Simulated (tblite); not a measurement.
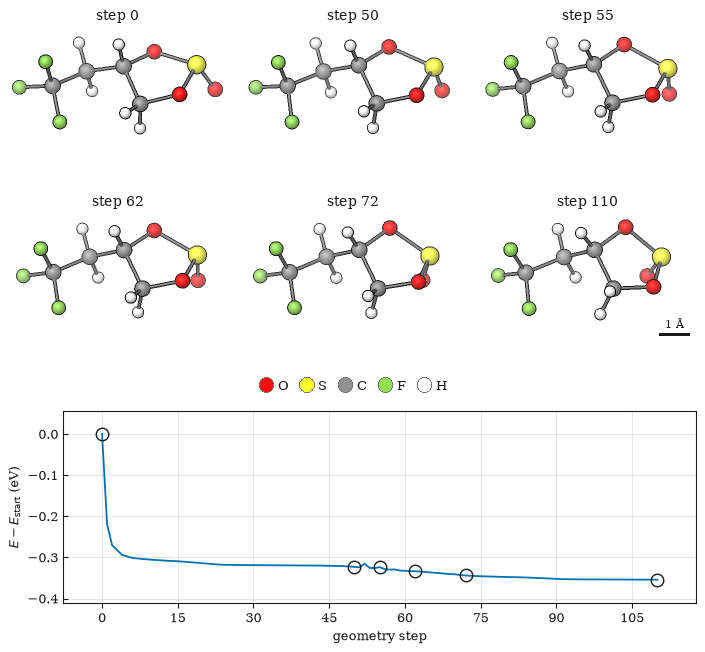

Frames of a relaxation of C4H5F3O3S, marked on the history of the run. A ball-and-stick model, seen from a free direction.

Method: GFN2-xTB geometry optimisation, gas phase (tblite). 

Describe the path.

Answer. After 110 geometry steps the energy has fallen by 0.354 eV. An O atom moves most after the best rigid fit: 1.43 Å. Largest moves by element: O 1.43 Å, H 0.72 Å, S 0.57 Å, F 0.56 Å, C 0.33 Å. Near-neighbour distances that change, for instance: O–S 1.498 → 1.433 Å, O–S 1.624 → 1.679 Å, O–S 1.610 → 1.662 Å, C–C 1.524 → 1.556 Å. Bond angles that change, for instance: O–S–O 95.9° → 89.9°, H–C–H 104.8° → 108.5°, O–C–C 103.8° → 107.0°. Among other motions, torsion angles change about C–O by about 60°, O–S by about 50°, C–C by about 45°. Cost: 0.86 s on 1 thread of Arm Neoverse V1, with other jobs on the host. From step 0 to 50: an O atom moves most (0.37 Å), energy −0.323 eV. From step 50 to 55: an O atom moves most (0.30 Å), energy −0.001 eV. From step 55 to 62: an O atom moves most (0.05 Å), energy −0.010 eV. From step 62 to 72: an O atom moves most (0.36 Å), energy −0.010 eV. From step 72 to 110: an O atom moves most (0.42 Å), energy −0.010 eV.

```json
{"step": "0", "E − E(0), eV": "0.0000"}
{"step": "1", "E − E(0), eV": "-0.2193"}
{"step": "2", "E − E(0), eV": "-0.2704"}
{"step": "3", "E − E(0), eV": "-0.2822"}
{"step": "4", "E − E(0), eV": "-0.2941"}
{"step": "5", "E − E(0), eV": "-0.2974"}
{"step": "6", "E − E(0), eV": "-0.3010"}
{"step": "7", "E − E(0), eV": "-0.3023"}
{"step": "8", "E − E(0), eV": "-0.3036"}
{"step": "9", "E − E(0), eV": "-0.3046"}
{"step": "10", "E − E(0), eV": "-0.3056"}
{"step": "15", "E − E(0), eV": "-0.3092"}
{"step": "21", "E − E(0), eV": "-0.3151"}
{"step": "26", "E − E(0), eV": "-0.3182"}
{"step": "31", "E − E(0), eV": "-0.3187"}
{"step": "36", "E − E(0), eV": "-0.3191"}
{"step": "42", "E − E(0), eV": "-0.3196"}
{"step": "47", "E − E(0), eV": "-0.3208"}
{"step": "52", "E − E(0), eV": "-0.3150"}
{"step": "57", "E − E(0), eV": "-0.3295"}
{"step": "63", "E − E(0), eV": "-0.3342"}
{"step": "68", "E − E(0), eV": "-0.3393"}
{"step": "73", "E − E(0), eV": "-0.3445"}
{"step": "78", "E − E(0), eV": "-0.3467"}
{"step": "84", "E − E(0), eV": "-0.3486"}
{"step": "89", "E − E(0), eV": "-0.3513"}
{"step": "94", "E − E(0), eV": "-0.3531"}
{"step": "99", "E − E(0), eV": "-0.3534"}
{"step": "105", "E − E(0), eV": "-0.3538"}
{"step": "110", "E − E(0), eV": "-0.3539"}
```
